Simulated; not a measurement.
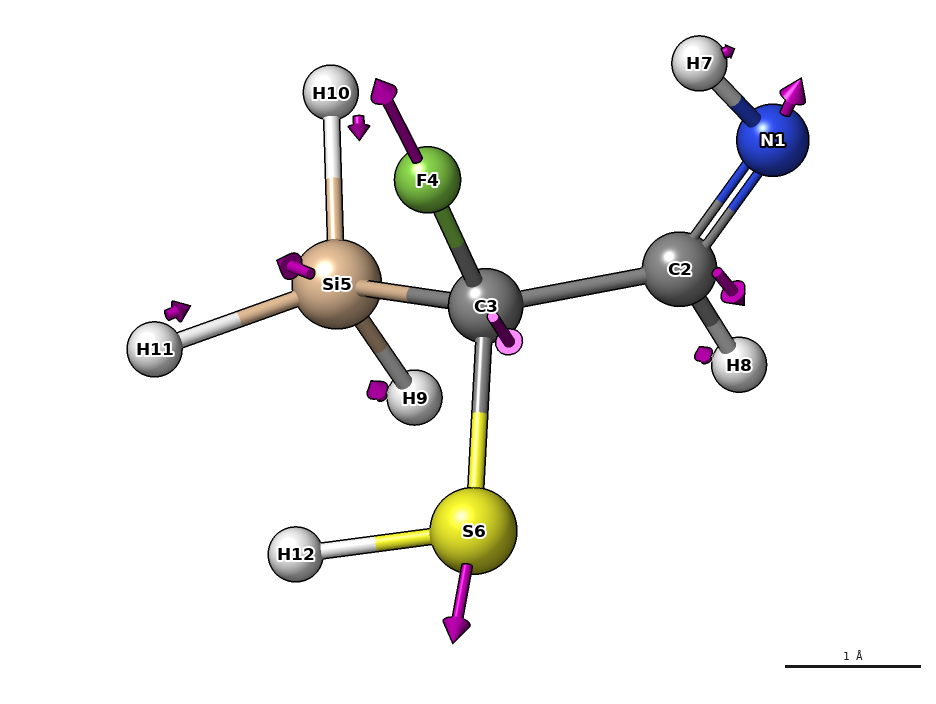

Arrows show the forces on the atoms, 2 Å of arrow for 1 eV/Å; forces under a tenth of the largest aren't drawn. Level of theory: B3LYP-D4/def2-TZVPP.

**On which atom is the force largest, and how large is it?**

On F4: 0.45 eV/Å.

**Along which bond is the force strongest?**

C3–F4, now 1.390 Å: the forces push its atoms apart, so a first step downhill lengthens it.

List the force components in the frame of the picture (x right, y up, z towards the viewer), in eV/Å.

| atom | Fx | Fy | Fz |
| --- | --- | --- | --- |
| N1 | 0.06 | 0.14 | 0.08 |
| C2 | 0.10 | −0.13 | −0.14 |
| C3 | 0.08 | −0.12 | −0.37 |
| F4 | −0.15 | 0.30 | 0.30 |
| Si5 | −0.13 | 0.05 | −0.15 |
| S6 | −0.05 | −0.29 | 0.15 |
| H7 | 0.05 | 0.02 | 0.00 |
| H8 | −0.03 | 0.05 | 0.05 |
| H9 | −0.04 | 0.06 | 0.07 |
| H10 | 0.00 | −0.09 | 0.02 |
| H11 | 0.09 | 0.04 | −0.03 |
| H12 | 0.02 | −0.03 | 0.02 |

Timing: the B3LYP-D4/def2-TZVPP single point behind this (12 atoms in its input) took 7 s on one NVIDIA H100 GPU, with 2 threads of AMD EPYC 7R13. The host and GPU were shared with other jobs. The program was a development build.
